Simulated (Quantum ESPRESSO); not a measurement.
# ZnS: band edges, effective masses and transport, part 4 of 5

Wanted: the gap, valleys, effective masses and constant-relaxation-time transport of ZnS.

Quantum ESPRESSO 7.5; DFT PBEsol, scalar-relativistic, plane waves, GBRV ultrasoft pseudopotentials.

So far, gap on the ground-state mesh (eV): step 2 (a first look on a coarse mesh) 1.95; step 3 (relaxation) 2.10. The relaxed cell has a = 5.351 Å (conventional setting).

## 5. Band mesh and path

Transport needs the bands over the whole zone. They are solved at fixed density on 18×18×18 points, with empty bands.

Input file nscf.in:

```
 &control
  verbosity = 'high'
    calculation='nscf',
    prefix='x',
    outdir='./tmp',
    pseudo_dir='./pseudo',
 /
 &system
  nbnd = 21
    ibrav=0,
    nat=2,
    ntyp=2,
    ecutwfc=45.0,
    ecutrho=270.0,
    occupations='fixed',
 /
 &electrons
  diago_full_acc = .true.
  diago_thr_init = 1.0d-9
    conv_thr=1.0d-12,
    mixing_beta=0.7,
    electron_maxstep=100,
 /
ATOMIC_SPECIES
 S      32.0600  S.upf
 Zn     65.3800  Zn.upf
CELL_PARAMETERS angstrom
     0.000000000    2.675341772    2.675341772
     2.675341772    0.000000000    2.675341772
     2.675341772    2.675341772    0.000000000
ATOMIC_POSITIONS crystal
 S      0.000000000   0.000000000   0.000000000
 Zn     0.250000000   0.250000000   0.250000000
K_POINTS automatic
 18 18 18 0 0 0
```

The run is started by

```
$ OMP_NUM_THREADS=1 mpirun -n 4 pw.x -nk 4 -in nscf.in > nscf.out
```

What it wrote:

```text
[banner, memory and clock lines left out]
Program PWSCF v.7.5

     Atomic positions and unit cell read from directory:
     ./tmp/x.save/

     Message from routine setup:
     using ibrav=0 with symmetry is DISCOURAGED, use correct ibrav instead

     G-vector sticks info

     bravais-lattice index     =            0
     lattice parameter (alat)  =       7.1498  a.u.
     unit-cell volume          =     258.4428 (a.u.)^3
     number of atoms/cell      =            2
     number of atomic types    =            2
     number of electrons       =        26.00
     number of Kohn-Sham states=           21
     kinetic-energy cutoff     =      45.0000  Ry
     charge density cutoff     =     270.0000  Ry
     Exchange-correlation= SLA  PW   PSX  PSC
                           (   1   4  10   8   0   0   0)

     celldm(1)=   7.149788  celldm(2)=   0.000000  celldm(3)=   0.000000
     celldm(4)=   0.000000  celldm(5)=   0.000000  celldm(6)=   0.000000

     crystal axes: (cart. coord. in units of alat)
               a(1) = (   0.000000   0.707107   0.707107 )
               a(2) = (   0.707107   0.000000   0.707107 )
               a(3) = (   0.707107   0.707107   0.000000 )

     reciprocal axes: (cart. coord. in units 2 pi/alat)
               b(1) = ( -0.707107  0.707107  0.707107 )
               b(2) = (  0.707107 -0.707107  0.707107 )
               b(3) = (  0.707107  0.707107 -0.707107 )

     PseudoPot. # 1 for S  read from file:
     ./pseudo/S.upf
     Pseudo is Ultrasoft + core correction, Zval =  6.0
     Using radial grid of  907 points,  6 beta functions with:
                l(1) =   0
                l(2) =   0
                l(3) =   1
                l(4) =   1
                l(5) =   2
                l(6) =   2
     Q(r) pseudized with  8 coefficients,  rinner =    1.300   1.300   1.300
                                                       1.300   1.300

     PseudoPot. # 2 for Zn read from file:
     ./pseudo/Zn.upf
     Pseudo is Ultrasoft, Zval = 20.0
     Using radial grid of  943 points,  6 beta functions with:
                l(1) =   0
                l(2) =   0
                l(3) =   1
                l(4) =   1
                l(5) =   2
                l(6) =   2
     Q(r) pseudized with  8 coefficients,  rinner =    1.100   1.100   1.100
                                                       1.100   1.100

     atomic species   valence    mass     pseudopotential
     S                 6.00    32.06000     S ( 1.00)
     Zn               20.00    65.38000     Zn( 1.00)

     24 Sym. Ops. (no inversion) found

   Cartesian axes

     site n.     atom                  positions (alat units)
         1        S      tau(   1) = (   0.0000000   0.0000000   0.0000000  )
         2        Zn     tau(   2) = (   0.3535534   0.3535534   0.3535534  )

   Crystallographic axes

     site n.     atom                  positions (cryst. coord.)
         1        S      tau(   1) = (  0.0000000  0.0000000  0.0000000  )
         2        Zn     tau(   2) = (  0.2500000  0.2500000  0.2500000  )

     number of k points=   195
                       cart. coord. in units 2pi/alat
        k(    1) = (   0.0000000   0.0000000   0.0000000), wk =   0.0003429
        k(    2) = (   0.0392837   0.0392837  -0.0392837), wk =   0.0027435
        k(    3) = (   0.0785674   0.0785674  -0.0785674), wk =   0.0027435
        k(    4) = (   0.1178511   0.1178511  -0.1178511), wk =   0.0027435
        k(    5) = (   0.1571348   0.1571348  -0.1571348), wk =   0.0027435
        k(    6) = (   0.1964186   0.1964186  -0.1964186), wk =   0.0027435
        [...]

                       cryst. coord.
        k(    1) = (   0.0000000   0.0000000   0.0000000), wk =   0.0003429
        k(    2) = (  -0.0000000  -0.0000000   0.0555556), wk =   0.0027435
        k(    3) = (  -0.0000000  -0.0000000   0.1111111), wk =   0.0027435
        k(    4) = (   0.0000000   0.0000000   0.1666667), wk =   0.0027435
        k(    5) = (  -0.0000000  -0.0000000   0.2222222), wk =   0.0027435
        k(    6) = (  -0.0000000  -0.0000000   0.2777778), wk =   0.0027435
        [...]

     Dense  grid:    19579 G-vectors     FFT dimensions: (  40,  40,  40)

     Smooth grid:    10489 G-vectors     FFT dimensions: (  32,  32,  32)

     Dynamical RAM for                 wfc:       0.42 MB

     Dynamical RAM for     wfc (w. buffer):       0.42 MB

     Dynamical RAM for           str. fact:       0.60 MB

     Dynamical RAM for           local pot:       0.00 MB

     Dynamical RAM for          nlocal pot:       0.72 MB

     Dynamical RAM for                qrad:       2.64 MB

     Dynamical RAM for          rho,v,vnew:       2.36 MB

     Dynamical RAM for           G-vectors:       1.20 MB

     Dynamical RAM for          h,s,v(r/c):       0.08 MB

     Dynamical RAM for          <psi|beta>:       0.01 MB

     Dynamical RAM for                 psi:       0.84 MB

     Dynamical RAM for                hpsi:       0.84 MB

     Dynamical RAM for                spsi:       0.84 MB

     Dynamical RAM for      wfcinit/wfcrot:       0.85 MB

     Dynamical RAM for           addusdens:      14.19 MB

     The potential is recalculated from file :
     ./tmp/x.save/charge-density

     Starting wfcs are   17 randomized atomic wfcs +    4 random wfcs

     Band Structure Calculation
     Davidson diagonalization with overlap

     Computing kpt #:     1  of    49 on this pool

     Computing kpt #:     2  of    49 on this pool

     Computing kpt #:     3  of    49 on this pool

     Computing kpt #:     4  of    49 on this pool

     Computing kpt #:     5  of    49 on this pool

     Computing kpt #:     6  of    49 on this pool

     Computing kpt #:     7  of    49 on this pool

     Computing kpt #:     8  of    49 on this pool

     Computing kpt #:     9  of    49 on this pool

     Computing kpt #:    10  of    49 on this pool

     Computing kpt #:    11  of    49 on this pool

     Computing kpt #:    12  of    49 on this pool

     Computing kpt #:    13  of    49 on this pool

     Computing kpt #:    14  of    49 on this pool

     Computing kpt #:    15  of    49 on this pool

     Computing kpt #:    16  of    49 on this pool

[...]
Computing kpt #:    42  of    49 on this pool

     Computing kpt #:    43  of    49 on this pool

     Computing kpt #:    44  of    49 on this pool

     Computing kpt #:    45  of    49 on this pool

     Computing kpt #:    46  of    49 on this pool

     Computing kpt #:    47  of    49 on this pool

     Computing kpt #:    48  of    49 on this pool

     Computing kpt #:    49  of    49 on this pool

     ethr =  1.00E-09,  avg # of iterations = 29.2

     End of band structure calculation

          k = 0.0000 0.0000 0.0000 (  1363 PWs)   bands (ev):

  -117.5876 -71.9167 -71.9167 -71.9167  -6.2974   0.5776   0.5776   0.5776
     1.1142   1.1142   7.0744   7.0744   7.0744   9.1695  13.3226  13.3226
    13.3226  18.6766  18.6766  18.8880  21.5269

          k = 0.0393 0.0393-0.0393 (  1327 PWs)   bands (ev):

  -117.5875 -71.9166 -71.9166 -71.9165  -6.2721   0.5765   0.5824   0.5824
     1.1137   1.1137   6.7683   7.0408   7.0408   9.4179  13.2838  13.3811
    13.3811  18.5039  18.5039  19.0979  21.2940

          k = 0.0786 0.0786-0.0786 (  1321 PWs)   bands (ev):

  -117.5875 -71.9165 -71.9165 -71.9165  -6.1980   0.5745   0.5957   0.5957
     1.1125   1.1125   6.1015   6.9470   6.9470   9.8914  13.2369  13.5383
    13.5383  18.1595  18.1595  19.5765  20.9331

          k = 0.1179 0.1179-0.1179 (  1321 PWs)   bands (ev):

  -117.5875 -71.9166 -71.9165 -71.9165  -6.0803   0.5774   0.6154   0.6154
     1.1119   1.1119   5.3210   6.8107   6.8107  10.2880  13.3333  13.7411
    13.7411  17.8794  17.8794  19.6593  21.2632

     [... levels at further points cut ...]
          k =-0.7071 0.3143-0.0000 (  1324 PWs)   bands (ev):

  -117.5875 -71.9167 -71.9167 -71.9166  -4.9477   0.6986   0.8815   1.0237
     1.0892   1.5410   2.2924   4.1392   4.2139  12.4774  13.0508  15.0378
    15.2391  19.6240  20.8068  21.8640  22.1337

     highest occupied, lowest unoccupied level (ev):     7.0744    9.1695

     XML data file, pseudopotentials, collected wavefunctions
```

Run time: 12 s. Hardware: 4 MPI ranks of Arm Neoverse V1, shared host; peak memory 0.08 GiB.

Numbers from this step:

- gap on the band mesh: 2.095 eV

## 6. Bands along a path

The levels are followed along a path through the zone.

A path through the symmetry points, for the eye.

bands.in, as its differences from nscf.in of step 5:

```diff
@@ -2,3 +2,3 @@
   verbosity = 'high'
-    calculation='nscf',
+    calculation='bands',
     prefix='x',
@@ -33,3 +33,12 @@
  Zn     0.250000000   0.250000000   0.250000000
-K_POINTS automatic
- 18 18 18 0 0 0
+K_POINTS crystal
+ 50
+   0.000000000  0.000000000  0.000000000 1
+  -0.062500000 -0.062500000  0.000000000 1
+  -0.125000000 -0.125000000  0.000000000 1
+  -0.187500000 -0.187500000  0.000000000 1
+  -0.250000000 -0.250000000  0.000000000 1
+  -0.312500000 -0.312500000  0.000000000 1
+  -0.375000000 -0.375000000  0.000000000 1
+  -0.437500000 -0.437500000  0.000000000 1
+      [... 42 more points cut here ...]
```

The run is started by

```
$ OMP_NUM_THREADS=1 mpirun -n 4 pw.x -nk 4 -in bands.in > bands.out
```

What it wrote:

```text
[banner, memory and clock lines left out]
Program PWSCF v.7.5

     Atomic positions and unit cell read from directory:
     ./tmp/x.save/

     Message from routine setup:
     using ibrav=0 with symmetry is DISCOURAGED, use correct ibrav instead

     G-vector sticks info

     bravais-lattice index     =            0
     lattice parameter (alat)  =       7.1498  a.u.
     unit-cell volume          =     258.4428 (a.u.)^3
     number of atoms/cell      =            2
     number of atomic types    =            2
     number of electrons       =        26.00
     number of Kohn-Sham states=           21
     kinetic-energy cutoff     =      45.0000  Ry
     charge density cutoff     =     270.0000  Ry
     Exchange-correlation= SLA  PW   PSX  PSC
                           (   1   4  10   8   0   0   0)

     celldm(1)=   7.149788  celldm(2)=   0.000000  celldm(3)=   0.000000
     celldm(4)=   0.000000  celldm(5)=   0.000000  celldm(6)=   0.000000

     crystal axes: (cart. coord. in units of alat)
               a(1) = (   0.000000   0.707107   0.707107 )
               a(2) = (   0.707107   0.000000   0.707107 )
               a(3) = (   0.707107   0.707107   0.000000 )

     reciprocal axes: (cart. coord. in units 2 pi/alat)
               b(1) = ( -0.707107  0.707107  0.707107 )
               b(2) = (  0.707107 -0.707107  0.707107 )
               b(3) = (  0.707107  0.707107 -0.707107 )

     PseudoPot. # 1 for S  read from file:
     ./pseudo/S.upf
     Pseudo is Ultrasoft + core correction, Zval =  6.0
     Using radial grid of  907 points,  6 beta functions with:
                l(1) =   0
                l(2) =   0
                l(3) =   1
                l(4) =   1
                l(5) =   2
                l(6) =   2
     Q(r) pseudized with  8 coefficients,  rinner =    1.300   1.300   1.300
                                                       1.300   1.300

     PseudoPot. # 2 for Zn read from file:
     ./pseudo/Zn.upf
     Pseudo is Ultrasoft, Zval = 20.0
     Using radial grid of  943 points,  6 beta functions with:
                l(1) =   0
                l(2) =   0
                l(3) =   1
                l(4) =   1
                l(5) =   2
                l(6) =   2
     Q(r) pseudized with  8 coefficients,  rinner =    1.100   1.100   1.100
                                                       1.100   1.100

     atomic species   valence    mass     pseudopotential
     S                 6.00    32.06000     S ( 1.00)
     Zn               20.00    65.38000     Zn( 1.00)

     24 Sym. Ops. (no inversion) found

   Cartesian axes

     site n.     atom                  positions (alat units)
         1        S      tau(   1) = (   0.0000000   0.0000000   0.0000000  )
         2        Zn     tau(   2) = (   0.3535534   0.3535534   0.3535534  )

   Crystallographic axes

     site n.     atom                  positions (cryst. coord.)
         1        S      tau(   1) = (  0.0000000  0.0000000  0.0000000  )
         2        Zn     tau(   2) = (  0.2500000  0.2500000  0.2500000  )

     number of k points=    50
                       cart. coord. in units 2pi/alat
        k(    1) = (   0.0000000   0.0000000   0.0000000), wk =   0.0400000
        k(    2) = (   0.0000000   0.0000000  -0.0883883), wk =   0.0400000
        k(    3) = (   0.0000000   0.0000000  -0.1767767), wk =   0.0400000
        k(    4) = (  -0.0000000   0.0000000  -0.2651650), wk =   0.0400000
        k(    5) = (   0.0000000   0.0000000  -0.3535534), wk =   0.0400000
        k(    6) = (   0.0000000  -0.0000000  -0.4419417), wk =   0.0400000
        [...]

                       cryst. coord.
        k(    1) = (   0.0000000   0.0000000   0.0000000), wk =   0.0400000
        k(    2) = (  -0.0625000  -0.0625000   0.0000000), wk =   0.0400000
        k(    3) = (  -0.1250000  -0.1250000   0.0000000), wk =   0.0400000
        k(    4) = (  -0.1875000  -0.1875000   0.0000000), wk =   0.0400000
        k(    5) = (  -0.2500000  -0.2500000   0.0000000), wk =   0.0400000
        k(    6) = (  -0.3125000  -0.3125000   0.0000000), wk =   0.0400000
        [...]

     Dense  grid:    19579 G-vectors     FFT dimensions: (  40,  40,  40)

     Smooth grid:    10489 G-vectors     FFT dimensions: (  32,  32,  32)

     Dynamical RAM for                 wfc:       0.42 MB

     Dynamical RAM for     wfc (w. buffer):       0.42 MB

     Dynamical RAM for           str. fact:       0.60 MB

     Dynamical RAM for           local pot:       0.00 MB

     Dynamical RAM for          nlocal pot:       0.72 MB

     Dynamical RAM for                qrad:       2.64 MB

     Dynamical RAM for          rho,v,vnew:       2.36 MB

     Dynamical RAM for           G-vectors:       1.20 MB

     Dynamical RAM for          h,s,v(r/c):       0.08 MB

     Dynamical RAM for          <psi|beta>:       0.01 MB

     Dynamical RAM for                 psi:       0.84 MB

     Dynamical RAM for                hpsi:       0.84 MB

     Dynamical RAM for                spsi:       0.84 MB

     Dynamical RAM for      wfcinit/wfcrot:       0.85 MB

     Dynamical RAM for           addusdens:      14.19 MB

     The potential is recalculated from file :
     ./tmp/x.save/charge-density

     Starting wfcs are   17 randomized atomic wfcs +    4 random wfcs

     Band Structure Calculation
     Davidson diagonalization with overlap

     Computing kpt #:     1  of    13 on this pool

     Computing kpt #:     2  of    13 on this pool

     Computing kpt #:     3  of    13 on this pool

     Computing kpt #:     4  of    13 on this pool

     Computing kpt #:     5  of    13 on this pool

     Computing kpt #:     6  of    13 on this pool

     Computing kpt #:     7  of    13 on this pool

     Computing kpt #:     8  of    13 on this pool

     Computing kpt #:     9  of    13 on this pool

     Computing kpt #:    10  of    13 on this pool

     Computing kpt #:    11  of    13 on this pool

     Computing kpt #:    12  of    13 on this pool

     Computing kpt #:    13  of    13 on this pool

     ethr =  1.00E-09,  avg # of iterations = 28.1

     End of band structure calculation

          k = 0.0000 0.0000 0.0000 (  1363 PWs)   bands (ev):

  -117.5876 -71.9167 -71.9167 -71.9167  -6.2974   0.5776   0.5776   0.5776
     1.1142   1.1142   7.0744   7.0744   7.0744   9.1695  13.3226  13.3226
    13.3226  18.6766  18.6766  18.8880  21.5269

          k = 0.0000 0.0000-0.0884 (  1323 PWs)   bands (ev):

  -117.5875 -71.9166 -71.9166 -71.9165  -6.2548   0.5706   0.5882   0.5882
     1.1093   1.1173   6.7004   6.9537   6.9537   9.5809  13.1067  13.4973
    13.4973  18.0786  18.7253  19.2546  21.6805

          k = 0.0000 0.0000-0.1768 (  1315 PWs)   bands (ev):

  -117.5875 -71.9165 -71.9165 -71.9165  -6.1306   0.5517   0.6191   0.6191
     1.0957   1.1263   5.9742   6.6344   6.6344  10.3850  12.5940  13.9804
    13.9804  16.9771  18.8696  20.2178  22.1361

          k =-0.0000 0.0000-0.2652 (  1319 PWs)   bands (ev):

  -117.5875 -71.9166 -71.9165 -71.9165  -5.9361   0.5274   0.6688   0.6688
     1.0786   1.1397   5.1951   6.2068   6.2068  11.1525  11.9961  14.6877
    14.6877  16.0705  19.1032  21.5310  22.7567

     [... levels at further points cut ...]
          k = 0.0000 0.0000-0.7071 (  1298 PWs)   bands (ev):

  -117.5875 -71.9166 -71.9165 -71.9165  -4.9542   0.5101   0.9458   0.9458
     1.1967   1.3379   2.3494   4.7125   4.7125  10.2421  11.0232  18.0887
    19.1158  19.1158  20.5212  21.3897  21.3897

     XML data file, pseudopotentials, collected wavefunctions
```

Run time: 3.8 s. Hardware: 4 MPI ranks; peak memory 0.08 GiB; 15 s of CPU time.

Electronic bands along the path, in eV, zero at the Fermi or highest occupied level of the dense run; v1 is the highest filled band, c1 the lowest empty one:

```csv
point,v3,v2,v1,c1,c2,c3,c4
Γ,0.00,0.00,0.00,2.10,6.25,6.25,6.25
X,-4.72,-2.36,-2.36,3.17,3.95,11.01,12.04
U,-4.82,-3.31,-1.92,3.95,5.92,9.29,9.72
jump to K,-4.82,-3.31,-1.92,3.95,5.92,9.29,9.72
Γ,0.00,0.00,0.00,2.10,6.25,6.25,6.25
L,-5.56,-0.92,-0.92,3.24,6.78,6.78,8.79
W,-4.78,-2.95,-2.88,5.55,6.10,7.79,8.02
X,-4.72,-2.36,-2.36,3.17,3.95,11.01,12.04
```

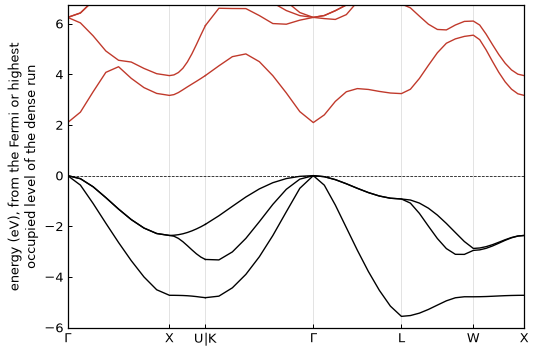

Electronic bands along the path; lines of filled and empty bands in two colours.

On this path the gap is direct, 2.10 eV, with the valence top at Γ and the conduction bottom at Γ.

[end of part 4 of 5]

[Launcher and loader lines and one remark on files are left out of these logs.]

[Logs are printed without paths, hosts, clocks, repeated set-up lines and the standing remarks that a program may print on its own settings, such as how far it seeks lower states.]

[Hosts, paths, dates, database ids (printed as entryN), source tags and the programs' standing remarks are cut or masked in the printed files.]
